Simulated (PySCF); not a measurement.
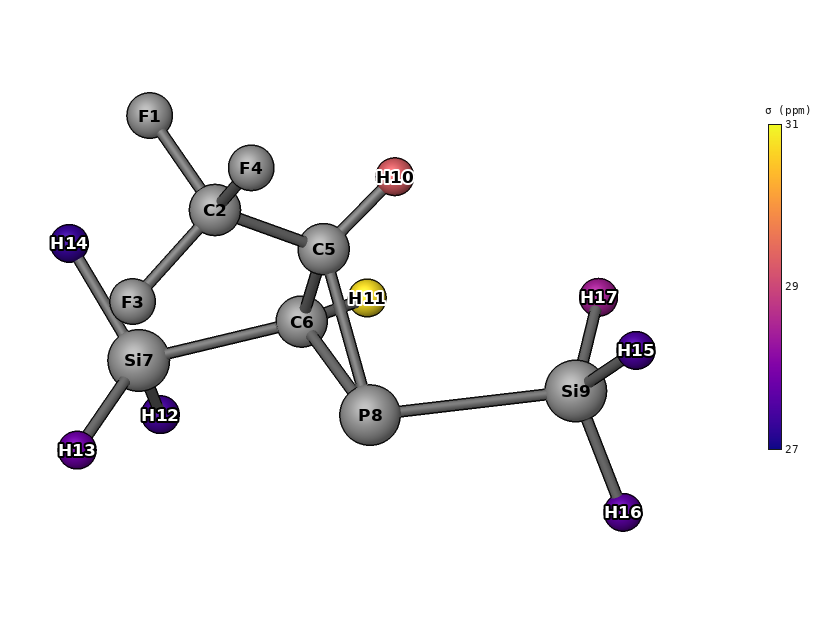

Atoms are coloured by their isotropic NMR shieldings (H only, the others grey). Computed geometry: GFN2-xTB optimisation. No frequency run is at hand to confirm it as a minimum. Method: GIAO PBE0/pcSseg-1 NMR shielding, non-relativistic, gas phase (PySCF 2.14.0).

Question: Which H atom is the most shielded (lowest chemical shift)?

Answer: H11 (30.76 ppm).

Question: Which H atom is the least shielded (highest chemical shift)?

Answer: H14 (27.30 ppm).

Question: How wide is the range of H shifts?

Answer: 3.46 ppm.

List the isotropic NMR shieldings of the H atoms.

```csv
atom,σ (ppm)
H10,29.34
H11,30.76
H12,27.44
H13,27.86
H14,27.30
H15,27.50
H16,27.67
H17,28.48
```

The geometry is semi-empirical. Around P, Si such bond lengths and angles can be off by a tenth of an ångström or more and by several degrees, and values that hang on the shape move with them.

Run time: the PBE0/pcSseg-1 NMR shielding run behind this (17 atoms in its input) needed 41 s of wall time on one thread of Arm Neoverse V1, with a peak memory of 1 GiB. The host was shared with other jobs, which can slow a run.
